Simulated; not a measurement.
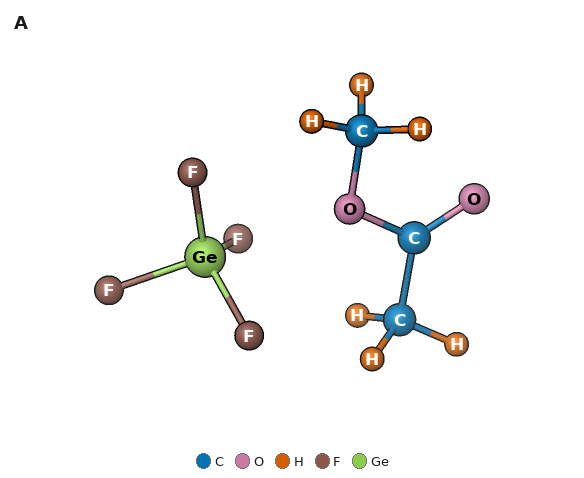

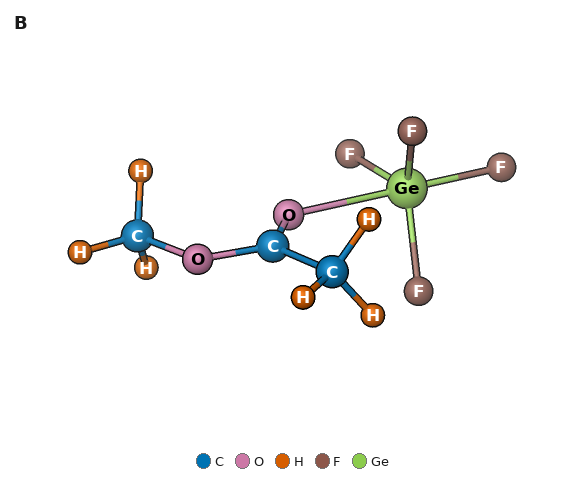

2 stationary structures of one formula. Geometries: PBE-D4/def2-SVP. Electronic energies: PBE-D4/def2-SVP, without zero-point energy. No frequency run is at hand to confirm each as a minimum. Each is one conformer, not always the lowest.

Question: Rank them by energy, lowest first.

Answer: B is lowest; A lies 27.3 kJ/mol above it.

Cost: of two timed runs behind this (inputs of 16 atoms), the shorter took 39 s of wall time and the longer 58 s, on 11 threads of AMD EPYC 7R13 (where recorded). Some hosts were shared with other jobs. The program was a development build.
